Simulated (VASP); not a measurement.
# Band-edge properties of CdBr2, part 5 of 8

The runs below take CdBr2 at its given cell and follow the band edges through several levels. The cell is generated by rule, not measured, and may not be a known phase.

VASP 6.6.1, plane waves and PAW; the level of theory is named at each step.

So far, least gap on mesh and path (eV): step 3 (bands on a dense mesh, PBE) 0.250; step 5 (bands with spin-orbit coupling, PBE, spin-orbit coupling) 0.230.

### Step 7. Dielectric tensor, Born charges and zone-centre modes (continued)

Level of this step: PBE; plane waves and PAW (Cd, Br); invented cell (VASP).

From OUTCAR (step 7):

```text
   k-points           NKPTS =     47   k-points in BZ     NKDIM =     47   number of bands    NBANDS=     19

   NELECT =      26.0000    total number of electrons

  Total        0.1051707      0.1051707      0.1051707     -0.0000000     -0.0000000     -0.0000000
  in kB        1.9741791      1.9741791      1.9741791     -0.0000000     -0.0000000     -0.0000000
  external PRESSURE =       1.9741791 kB  Pullay stress =       0.0000000 kB

 POSITION                                       TOTAL-FORCE (eV/Angst)
 -----------------------------------------------------------------------------------
      0.00000      0.00000      0.00000        -0.000000     -0.000000      0.000000
      1.74730      1.74730      1.74730         0.000000      0.000000      0.000000
      5.24188      5.24188      5.24188        -0.000000     -0.000000     -0.000000
 -----------------------------------------------------------------------------------
    total drift:                                0.000000     -0.000000      0.000000

 MACROSCOPIC STATIC DIELECTRIC TENSOR (including local field effects in DFT)
 ------------------------------------------------------
           5.996829    -0.000000     0.000000
          -0.000000     5.996829     0.000000
           0.000000     0.000000     5.996829
 ------------------------------------------------------

 PIEZOELECTRIC TENSOR (including local field effects)  for field in x, y, z        (C/m^2)
          XX          YY          ZZ          XY          YZ          ZX
  --------------------------------------------------------------------------------
  x     0.00000     0.00000     0.00000     0.00000     0.00000     0.00000
  y     0.00000     0.00000     0.00000     0.00000     0.00000     0.00000
  z     0.00000     0.00000     0.00000     0.00000     0.00000     0.00000

 BORN EFFECTIVE CHARGES (including local field effects) (in |e|, cummulative output)
 ---------------------------------------------------------------------------------
 ion    1
    1     3.11863     0.00000     0.00000
    2     0.00000     3.11863     0.00000
    3     0.00000     0.00000     3.11863
 ion    2
    1    -1.55931     0.00000     0.00000
    2     0.00000    -1.55931     0.00000
    3     0.00000     0.00000    -1.55931
 ion    3
    1    -1.55931     0.00000     0.00000
    2     0.00000    -1.55931     0.00000
    3     0.00000     0.00000    -1.55931

 Eigenvectors and eigenvalues of the dynamical matrix
 ----------------------------------------------------

   1 f  =    3.445098 THz    21.646192 2PiTHz  114.916115 cm-1    14.247776 meV
             X         Y         Z           dx          dy          dz
      0.000000  0.000000  0.000000     0.000000    0.000000   -0.000000
      1.747295  1.747295  1.747295     0.000000    0.000000    0.707107
      5.241885  5.241885  5.241885    -0.000000   -0.000000   -0.707107

   2 f  =    3.445098 THz    21.646192 2PiTHz  114.916115 cm-1    14.247776 meV
             X         Y         Z           dx          dy          dz
      0.000000  0.000000  0.000000     0.000000   -0.000000   -0.000000
      1.747295  1.747295  1.747295    -0.706997    0.012476    0.000000
      5.241885  5.241885  5.241885     0.706997   -0.012476   -0.000000

   3 f  =    3.445098 THz    21.646192 2PiTHz  114.916115 cm-1    14.247776 meV
             X         Y         Z           dx          dy          dz
      0.000000  0.000000  0.000000     0.000000    0.000000    0.000000
      1.747295  1.747295  1.747295    -0.012476   -0.706997    0.000000
      5.241885  5.241885  5.241885     0.012476    0.706997   -0.000000

   4 f  =    1.319748 THz     8.292221 2PiTHz   44.022054 cm-1     5.458037 meV
             X         Y         Z           dx          dy          dz
      0.000000  0.000000  0.000000    -0.015715   -0.738115    0.081873
      1.747295  1.747295  1.747295     0.010016    0.470420   -0.052180
      5.241885  5.241885  5.241885     0.010016    0.470420   -0.052180

   5 f  =    1.319748 THz     8.292221 2PiTHz   44.022054 cm-1     5.458037 meV
             X         Y         Z           dx          dy          dz
      0.000000  0.000000  0.000000     0.739341   -0.023262   -0.067809
      1.747295  1.747295  1.747295    -0.471201    0.014826    0.043216
      5.241885  5.241885  5.241885    -0.471201    0.014826    0.043216

   6 f  =    1.319748 THz     8.292221 2PiTHz   44.022054 cm-1     5.458037 meV
             X         Y         Z           dx          dy          dz
      0.000000  0.000000  0.000000     0.069944    0.080056    0.735162
      1.747295  1.747295  1.747295    -0.044577   -0.051022   -0.468537
      5.241885  5.241885  5.241885    -0.044577   -0.051022   -0.468537

   7 f/i=    0.047063 THz     0.295703 2PiTHz    1.569840 cm-1     0.194635 meV
             X         Y         Z           dx          dy          dz
      0.000000  0.000000  0.000000     0.244438   -0.074418    0.618827
      1.747295  1.747295  1.747295     0.191769   -0.058383    0.485488
      5.241885  5.241885  5.241885     0.191769   -0.058383    0.485488

   8 f/i=    0.047063 THz     0.295703 2PiTHz    1.569840 cm-1     0.194635 meV
             X         Y         Z           dx          dy          dz
      0.000000  0.000000  0.000000    -0.620240    0.036593    0.249397
      1.747295  1.747295  1.747295    -0.486596    0.028708    0.195659
      5.241885  5.241885  5.241885    -0.486596    0.028708    0.195659

   9 f/i=    0.047063 THz     0.295703 2PiTHz    1.569840 cm-1     0.194635 meV
             X         Y         Z           dx          dy          dz
      0.000000  0.000000  0.000000     0.061545    0.664348    0.055582
      1.747295  1.747295  1.747295     0.048284    0.521200    0.043605
      5.241885  5.241885  5.241885     0.048284    0.521200    0.043605

 MACROSCOPIC STATIC DIELECTRIC TENSOR IONIC CONTRIBUTION
 ------------------------------------------------------
          44.306209     0.000000     0.000000
           0.000000    44.306209     0.000000
           0.000000     0.000000    44.306209
 ------------------------------------------------------

 ELASTIC MODULI CONTR FROM IONIC RELAXATION (kBar)
 Direction    XX          YY          ZZ          XY          YZ          ZX
 --------------------------------------------------------------------------------
 XX           0.0000      0.0000      0.0000      0.0000      0.0000      0.0000
 YY           0.0000      0.0000      0.0000      0.0000      0.0000      0.0000
 ZZ           0.0000      0.0000      0.0000      0.0000      0.0000      0.0000
 XY           0.0000      0.0000      0.0000     -4.0919     -0.0000     -0.0000
 YZ           0.0000      0.0000      0.0000     -0.0000     -4.0919     -0.0000
 ZX           0.0000      0.0000      0.0000     -0.0000     -0.0000     -4.0919
 --------------------------------------------------------------------------------

 PIEZOELECTRIC TENSOR IONIC CONTR  for field in x, y, z        (C/m^2)
          XX          YY          ZZ          XY          YZ          ZX
  --------------------------------------------------------------------------------
  x     0.00000     0.00000     0.00000    -0.00000     0.00000    -0.00000
  y     0.00000     0.00000     0.00000    -0.00000    -0.00000     0.00000
  z     0.00000     0.00000     0.00000     0.00000    -0.00000     0.00000

[... 7 parts as in an earlier step ...]

[... 3 further parts left out ...]
```

Energies printed during the response cycles are not total energies of the cell. The dielectric response converges more slowly with the mesh than energies do, so tensor and charges may still move on a finer one.

This step gave:

* bands: 19
* irreducible k-points: 47
* pressure of the cell: 0.1974 GPa
* largest force of the cell: 0 eV/Å
* Fermi energy: 0.8833 eV
* gap on the k-mesh: 0.2497 eV
* least direct gap on the k-mesh: 1.136 eV

Electronic dielectric tensor with local fields:

```
6.00 0.00 0.00
0.00 6.00 0.00
0.00 0.00 6.00
```

Ionic part of the static dielectric tensor:

```
44.31  0.00  0.00
 0.00 44.31  0.00
 0.00  0.00 44.31
```

Born effective charge (e), principal values of the symmetric part by kind of site:

```csv
atom,atoms with these values,low,middle,high,mean
Cd1,1,3.12,3.12,3.12,3.12
Br2,2,-1.56,-1.56,-1.56,-1.56
```

In full for Br2:

```
-1.56  0.00  0.00
 0.00 -1.56  0.00
 0.00  0.00 -1.56
```

Lines of the infrared spectrum (strongest = 100):

```csv
position (cm⁻¹),lines merged,"squared mode dipole, relative"
44,3,100
115,3,0.0
```

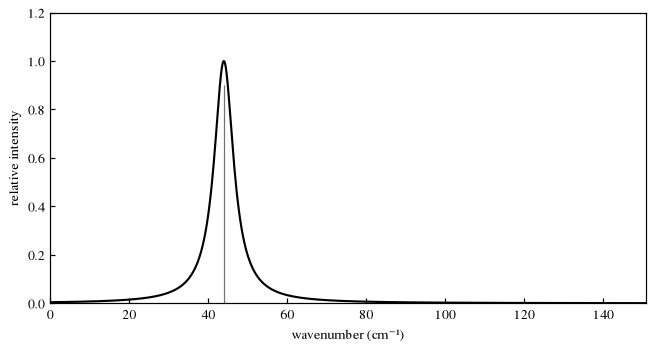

The infrared spectrum, broadened with Lorentzians of width 6 cm⁻¹; bars mark the lines.

Transverse limit, no LO-TO splitting. Modes at Γ, with each element's share of the kinetic energy:

```
mode  frequency (cm⁻¹)  symmetry      IR  Cd %  Br %
   1              -1.6  acoustic  1.9e-4    45    55
   2              -1.6  acoustic  1.9e-4    45    55
   3              -1.6  acoustic  1.9e-4    45    55
   4              44.0       T1u    0.15    55    45
   5              44.0       T1u    0.15    55    45
   6              44.0       T1u    0.15    55    45
   7             114.9       T2g       0     0   100
   8             114.9       T2g       0     0   100
   9             114.9       T2g       0     0   100
```

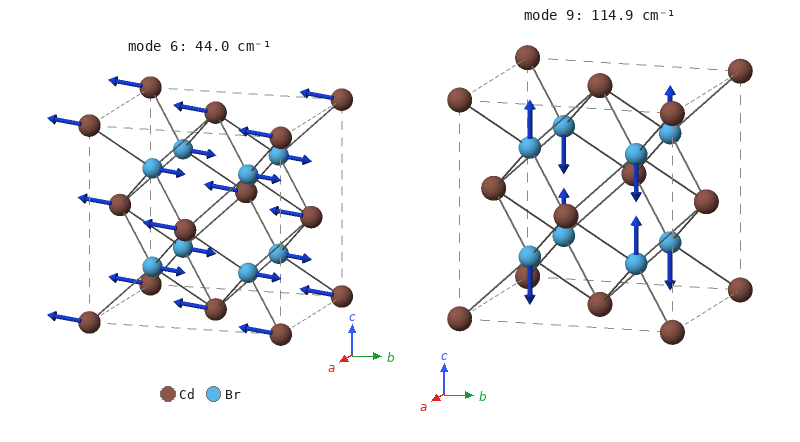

Displacement patterns of modes 6 and 9 at Γ; arrows are exaggerated. Some periodic images of atoms are drawn too.

### Step 8. Bands on the mesh of the strain series

The unstrained gap is taken on the mesh of the strained cells, so that mesh errors cancel.

The input, INCAR:

```
SYSTEM = CdBr2
PREC = Accurate
ENCUT = 400
EDIFF = 1E-06
NELM = 100
ISMEAR = 0
SIGMA = 0.02
LREAL = .FALSE.
ALGO = Normal
GGA = PE
NBANDS = 26
LORBIT = 11
LWAVE = .FALSE.
LCHARG = .FALSE.
KPAR = 4
ISIF = 2
```

The input, POSCAR:

```
CdBr2
1.0
    0.0000000000      3.4945900000      3.4945900000
    3.4945900000      0.0000000000      3.4945900000
    3.4945900000      3.4945900000      0.0000000000
Cd Br
1 2
Direct
    0.0000000000      0.0000000000      0.0000000000
    0.2500000000      0.2500000000      0.2500000000
    0.7500000000      0.7500000000      0.7500000000
```

The input, KPOINTS:

```
Automatic mesh
0
Gamma
8 8 8
0 0 0
```

The input, KPOINTS_OPT:

```
Line mode
16
Line-mode
Reciprocal
  0.00000000   0.00000000   0.00000000 GAMMA
  0.50000000   0.00000000   0.50000000 X

  0.50000000   0.00000000   0.50000000 X
  0.50000000   0.25000000   0.75000000 W

  0.50000000   0.25000000   0.75000000 W
  0.37500000   0.37500000   0.75000000 K

  0.37500000   0.37500000   0.75000000 K
  0.00000000   0.00000000   0.00000000 GAMMA

  0.00000000   0.00000000   0.00000000 GAMMA
  0.50000000   0.50000000   0.50000000 L

  0.50000000   0.50000000   0.50000000 L
  0.62500000   0.25000000   0.62500000 U

  0.62500000   0.25000000   0.62500000 U
  0.50000000   0.25000000   0.75000000 W

  0.50000000   0.25000000   0.75000000 W
  0.50000000   0.50000000   0.50000000 L

  0.50000000   0.50000000   0.50000000 L
  0.37500000   0.37500000   0.75000000 K

  0.62500000   0.25000000   0.62500000 U
  0.50000000   0.00000000   0.50000000 X
```

The projector-augmented-wave data sets are Cd and Br (PBE family, release 64).

Started as:

```sh
$ mpirun -np 4 vasp_std
```

The log of the run:

```text
[... set-up lines as in an earlier step ...]
 entering main loop
       N       E                     dE             d eps       ncg     rms          rms(c)
DAV:   1     0.150842354606E+03    0.15084E+03   -0.10283E+04  1564   0.717E+02
DAV:   2     0.236674732726E+01   -0.14848E+03   -0.14063E+03  1818   0.202E+02
DAV:   3    -0.644406797061E+01   -0.88108E+01   -0.87704E+01  1784   0.496E+01
DAV:   4    -0.649615874552E+01   -0.52091E-01   -0.52081E-01  1820   0.397E+00
DAV:   5    -0.649645514719E+01   -0.29640E-03   -0.29640E-03  1766   0.298E-01    0.595E+00
DAV:   6    -0.583991208492E+01    0.65654E+00   -0.70374E-01  1670   0.759E+00    0.477E+00
DAV:   7    -0.576919997570E+01    0.70712E-01   -0.25915E-01  1674   0.263E+00    0.221E+00
DAV:   8    -0.576690162613E+01    0.22983E-02   -0.27200E-02  1792   0.138E+00    0.395E-01
DAV:   9    -0.576687261337E+01    0.29013E-04   -0.31639E-03  1730   0.474E-01    0.101E-01
DAV:  10    -0.576681658386E+01    0.56030E-04   -0.59959E-04  1704   0.212E-01    0.617E-02
DAV:  11    -0.576684159009E+01   -0.25006E-04   -0.59747E-05  1682   0.508E-02    0.127E-02
DAV:  12    -0.576683866849E+01    0.29216E-05   -0.99087E-06  1708   0.199E-02    0.607E-03
DAV:  13    -0.576683848715E+01    0.18134E-06   -0.70177E-07  1370   0.482E-03
   1 F= -.57668385E+01 E0= -.57668385E+01  d E =-.709307E-15
 Start KPOINTS_OPT (optional k-point list driver)
k-point batch [1-29\160]
       N       E                     dE             ncg
DAV:   1     0.552645200201E+03   -0.13424E+05     1548
DAV:   2    -0.367488254513E+04   -0.42275E+04     1856
DAV:   3    -0.391959296612E+04   -0.24471E+03     1814
DAV:   4    -0.392103746519E+04   -0.14445E+01     1764
DAV:   5    -0.392104645689E+04   -0.89917E-02     1792
DAV:   6    -0.392104655722E+04   -0.10033E-03     1842
DAV:   7    -0.392104655854E+04   -0.13244E-05     1448
DAV:   8    -0.392104655865E+04   -0.11044E-06     1242
[...]
k-point batch [146-160\160]
       N       E                     dE             ncg
DAV:   1     0.920873477845E+04   -0.10091E+05      828
DAV:   2     0.708135196660E+04   -0.21274E+04      954
DAV:   3     0.695975790747E+04   -0.12159E+03      940
DAV:   4     0.695904193975E+04   -0.71597E+00      874
DAV:   5     0.695903748049E+04   -0.44593E-02      884
DAV:   6     0.695903743016E+04   -0.50327E-04      890
DAV:   7     0.695903742951E+04   -0.65062E-06      724
```

Elapsed: 43 s, on 4 MPI ranks of AMD EPYC 7R43, shared host; peak memory 0.7 GiB.

OUTCAR, selected parts (step 8):

```text
   k-points           NKPTS =     29   k-points in BZ     NKDIM =     29   number of bands    NBANDS=     26

   NELECT =      26.0000    total number of electrons

 E-fermi :   0.8273

 k-point     1 :       0.0000    0.0000    0.0000
  band No.  band energies     occupation
    ...
      9      -1.3561      2.00000
     10      -1.3561      2.00000
     11      -0.1592      2.00000
     12      -0.1592      2.00000
     13      -0.1592      2.00000
     14       0.9763      0.00000
     15       5.4802      0.00000
     16       5.4802      0.00000
     17       5.4802      0.00000
     18       8.8673      0.00000
    ...

  Total        0.1048108      0.1048108      0.1048108     -0.0000000     -0.0000000     -0.0000000
  in kB        1.9674240      1.9674240      1.9674240     -0.0000000     -0.0000000     -0.0000000
  external PRESSURE =       1.9674240 kB  Pullay stress =       0.0000000 kB

 POSITION                                       TOTAL-FORCE (eV/Angst)
 -----------------------------------------------------------------------------------
      0.00000      0.00000      0.00000         0.000000      0.000000     -0.000000
      1.74730      1.74730      1.74730         0.000000      0.000000      0.000000
      5.24188      5.24188      5.24188        -0.000000     -0.000000     -0.000000
 -----------------------------------------------------------------------------------
    total drift:                                0.000000     -0.000000      0.000000

  FREE ENERGIE OF THE ION-ELECTRON SYSTEM (eV)
  ---------------------------------------------------
  free  energy   TOTEN  =        -5.7668384872 eV

  energy  without entropy=       -5.7668384872  energy(sigma->0) =       -5.76683849

[... 9 parts as in an earlier step ...]

[... 7 further parts left out ...]
```

This step gave:

- SCF cycles: 13
- bands: 26
- irreducible k-points: 29
- free energy (TOTEN): -5.767 eV
- Fermi energy: 0.8273 eV
- pressure: 0.1967 GPa
- least gap on mesh and path: 0.2495 eV
- least direct gap on mesh and path: 1.135 eV
- valence top at k: 0.5, 0, 0.5

Electronic bands along the path, in eV, zero at the valence-band top; v1 is the highest filled band, c1 the lowest empty one:

| point | v4 | v3 | v2 | v1 | c1 | c2 | c3 | c4 |
| --- | --- | --- | --- | --- | --- | --- | --- | --- |
| Γ | -2.08 | -0.89 | -0.89 | -0.89 | 0.25 | 4.75 | 4.75 | 4.75 |
| X | -3.35 | -0.17 | -0.17 | 0.00 | 1.87 | 5.14 | 7.93 | 8.40 |
| W | -2.02 | -2.02 | -0.15 | -0.02 | 2.44 | 6.39 | 6.83 | 6.83 |
| K | -3.06 | -0.95 | -0.55 | -0.06 | 2.34 | 6.29 | 6.93 | 7.65 |
| Γ | -2.08 | -0.89 | -0.89 | -0.89 | 0.25 | 4.75 | 4.75 | 4.75 |
| L | -2.14 | -2.14 | -1.51 | -1.51 | 2.90 | 6.81 | 6.81 | 6.91 |
| U | -3.06 | -0.95 | -0.55 | -0.06 | 2.34 | 6.29 | 6.93 | 7.65 |
| W | -2.02 | -2.02 | -0.15 | -0.02 | 2.44 | 6.39 | 6.83 | 6.83 |
| L | -2.14 | -2.14 | -1.51 | -1.51 | 2.90 | 6.81 | 6.81 | 6.91 |
| K | -3.06 | -0.95 | -0.55 | -0.06 | 2.34 | 6.29 | 6.93 | 7.65 |
| jump to U | -3.06 | -0.95 | -0.55 | -0.06 | 2.34 | 6.29 | 6.93 | 7.65 |
| X | -3.35 | -0.17 | -0.17 | 0.00 | 1.87 | 5.14 | 7.93 | 8.40 |

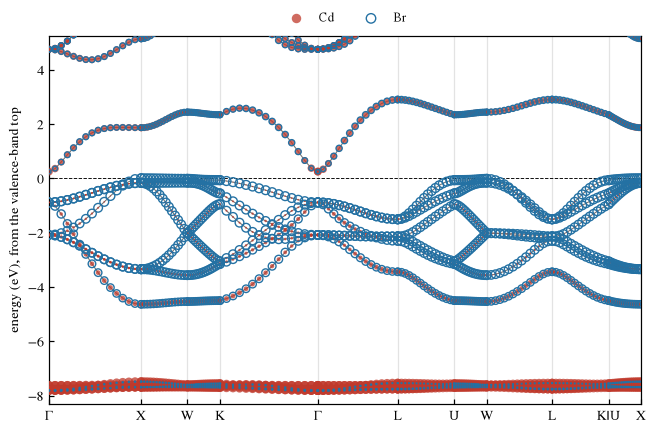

Electronic bands along the path; dots are coloured as in the legend, and their area grows with the weight.

On this path the gap is indirect, 0.25 eV, with the valence top at X and the conduction bottom at Γ. The least direct gap is 1.14 eV.

### Step 9. Strained cell, atoms relaxed, strain hydrostatic -0.5 %

Strain can move atoms inside the cell where symmetry leaves them free, so a relaxation comes before the gap is read.

INCAR: that of step 8 with these lines changed.

```diff
@@ -10,3 +10,3 @@
 GGA = PE
-NBANDS = 26
+NBANDS = 19
 LORBIT = 11
@@ -15,2 +15,5 @@
 KPAR = 4
+IBRION = 2
+NSW = 30
 ISIF = 2
+EDIFFG = -0.003
```

The input, POSCAR:

```
CdBr2
1.0
    0.0000000000      3.4771170500      3.4771170500
    3.4771170500      0.0000000000      3.4771170500
    3.4771170500      3.4771170500      0.0000000000
Cd Br
1 2
Direct
    0.0000000000      0.0000000000      0.0000000000
    0.2500000000      0.2500000000      0.2500000000
    0.7500000000      0.7500000000      0.7500000000
```

KPOINTS is that of step 8.

Started as:

```sh
$ mpirun -np 4 vasp_std
```

The log of the run:

```text
[... set-up lines as in an earlier step ...]
 entering main loop
       N       E                     dE             d eps       ncg     rms          rms(c)
DAV:   1     0.154684025122E+03    0.15468E+03   -0.11016E+04  1118   0.994E+02
DAV:   2     0.269787933890E+01   -0.15199E+03   -0.14728E+03  1367   0.258E+02
DAV:   3    -0.640483743239E+01   -0.91027E+01   -0.90697E+01  1251   0.630E+01
DAV:   4    -0.647464640200E+01   -0.69809E-01   -0.69796E-01  1248   0.573E+00
DAV:   5    -0.647519239557E+01   -0.54599E-03   -0.54598E-03  1311   0.498E-01    0.615E+00
DAV:   6    -0.583133866929E+01    0.64385E+00   -0.99405E-01  1194   0.105E+01    0.483E+00
DAV:   7    -0.576221506831E+01    0.69124E-01   -0.31767E-01  1176   0.370E+00    0.229E+00
DAV:   8    -0.576060723461E+01    0.16078E-02   -0.35322E-02  1253   0.205E+00    0.411E-01
DAV:   9    -0.576041657560E+01    0.19066E-03   -0.55193E-03  1187   0.790E-01    0.135E-01
DAV:  10    -0.576034272924E+01    0.73846E-04   -0.64457E-04  1200   0.268E-01    0.463E-02
DAV:  11    -0.576036792118E+01   -0.25192E-04   -0.19024E-04  1182   0.129E-01    0.231E-02
DAV:  12    -0.576035976252E+01    0.81587E-05   -0.35863E-05  1225   0.539E-02    0.695E-03
DAV:  13    -0.576035974925E+01    0.13276E-07   -0.15355E-06  1040   0.975E-03
   1 F= -.57603597E+01 E0= -.57603597E+01  d E =-.576036E+01
 curvature:   0.00 expect dE= 0.000E+00 dE for cont linesearch  0.000E+00
 trial: gam= 0.00000 g(F)=  0.105E-46 g(S)=  0.000E+00 ort = 0.000E+00 (trialstep = 0.100E+01)
 search vector abs. value=  0.100E-09
 reached required accuracy - stopping structural energy minimisation
```

Wall time 14 s (4 MPI ranks); peak memory 0.64 GiB.

Parts of OUTCAR (step 9):

```text
   ENCUT  =  400.0 eV  29.40 Ry    5.42 a.u.   8.02  8.02  8.02*2*pi/ulx,y,z

   NELECT =      26.0000    total number of electrons

 E-fermi :   0.9390

 k-point     1 :       0.0000    0.0000    0.0000
  band No.  band energies     occupation
    ...
      9      -1.2671      2.00000
     10      -1.2671      2.00000
     11      -0.0546      2.00000
     12      -0.0546      2.00000
     13      -0.0546      2.00000
     14       1.1407      0.00000
     15       5.5804      0.00000
     16       5.5804      0.00000
     17       5.5804      0.00000
     18       8.9736      0.00000
    ...

  Total        0.4367664      0.4367664      0.4367664      0.0000000      0.0000000      0.0000000
  in kB        8.3228466      8.3228466      8.3228466      0.0000000      0.0000000      0.0000000
  external PRESSURE =       8.3228466 kB  Pullay stress =       0.0000000 kB

 POSITION                                       TOTAL-FORCE (eV/Angst)
 -----------------------------------------------------------------------------------
      0.00000      0.00000      0.00000         0.000000      0.000000      0.000000
      1.73856      1.73856      1.73856        -0.000000     -0.000000     -0.000000
      5.21568      5.21568      5.21568        -0.000000      0.000000     -0.000000
 -----------------------------------------------------------------------------------
    total drift:                                0.000000     -0.000000      0.000000

  FREE ENERGIE OF THE ION-ELECTRON SYSTEM (eV)
  ---------------------------------------------------
  free  energy   TOTEN  =        -5.7603597492 eV

  energy  without entropy=       -5.7603597492  energy(sigma->0) =       -5.76035975

[... 5 parts as in an earlier step ...]

[... 12 further parts left out ...]
```

The forces vanish from the start, and no atom moves.

This step gave:

* bands: 19
* free energy (TOTEN): -5.760 eV
* Fermi energy: 0.939 eV
* pressure: 0.8323 GPa
* valence top at k: 0.5, 0.5, 0
* gap on the k-mesh: 0.2848 eV
* least direct gap on the k-mesh: 1.195 eV

(Part 5 of 8 ends here.)

[Lines on the potential files, build, host, timing and source positions are cut from VASP's logs without a mark.]

[Logs are printed without paths, hosts, clocks, repeated set-up lines and the standing remarks that a program may print on its own settings, such as how far it seeks lower states.]

[Hosts, paths, dates, database ids (printed as entryN), source tags and the programs' standing remarks are cut or masked in the printed files.]

[In band tables of VASP the shares of atoms and orbitals are scaled to a sum of 1 inside the atoms' spheres.]
